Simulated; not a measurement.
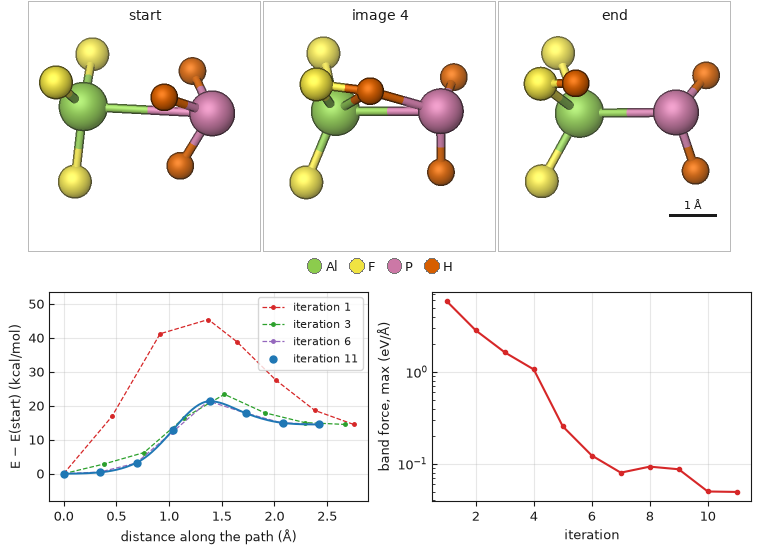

A nudged-elastic-band calculation for AlPH$_{3}$F$_{3}$, made up at the start of AlF₃ and PH₃. Images are numbered from 0 (start) to 7 (end). The plot follows the band through its iterations. The picture is a ball-and-stick view, seen at a tilt.

Computed with RKS PBE0/cc-pVDZ. Run with 6 movable images; no climbing image; force threshold 0.05 eV/Å; iteration limit 60; starting path through a guess of the saddle point.

Question: Did the band converge, and can the barrier be trusted?

Answer: The run is converged, with reservations. The band converged in 11 iterations. The largest component of the band force went from 5.9 to 0.049 eV/Å. No image climbed, so unless symmetry puts the highest image on the saddle point, the true maximum along this path can be higher. The first iteration put the highest image at 45.4 kcal/mol. Forward barrier 21.3 kcal/mol, backward barrier 6.8 kcal/mol, with image 4 at the top; the reaction energy is +14.5 kcal/mol.

The run took 3.2 min on 2 threads of Arm Neoverse V1 (shared host), peak memory 0.21 GiB.
